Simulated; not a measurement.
# Band structure of 2H-ZrCl₂ monolayer

2H-ZrCl₂ monolayer; a = 3.376 Å in the plane. The bands below were calculated with the PBE functional (a plane-wave cutoff of 420 eV and 18 × 18 × 1 k-points). Zero is the top of the valence band.

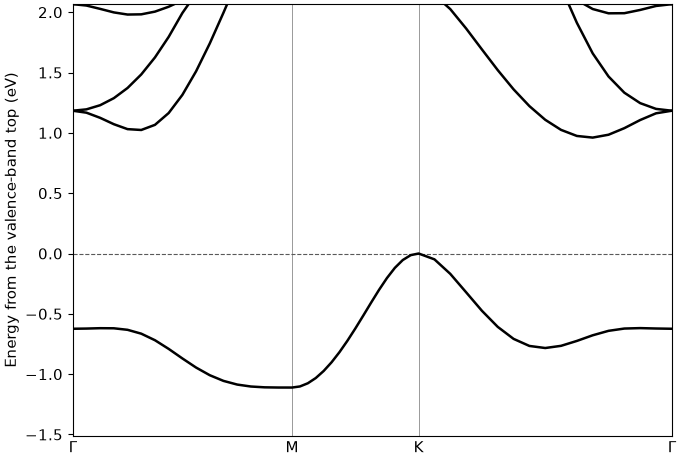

Along this path the valence-band top lies at K and the conduction-band bottom between Γ and K (about 31 % of the way from Γ). That makes an indirect gap of 0.96 eV. Vertical transitions start at 1.63 eV, between Γ and K (about 25 % of the way from Γ). The uppermost valence band stands alone and spans 1.1 eV. Gaps from PBE tend to fall short of measured ones, often by a third or more.

| point | highest filled (eV) | lowest empty (eV) | difference (eV) |
| --- | --- | --- | --- |
| Γ | −0.62 | 1.18 | 1.81 |
| M | −1.11 | 2.37 | 3.48 |
| K | 0.00 | 2.18 | 2.18 |

Some of these levels lie outside the frame of the plot.

Measured cost: 17 s on 2 threads of Arm Neoverse V2, shared host (SCF, bands and DOS, PBE-D3(BJ), ZrCl2, 3 atoms, k-mesh 18×18×1, cutoff 420 eV).
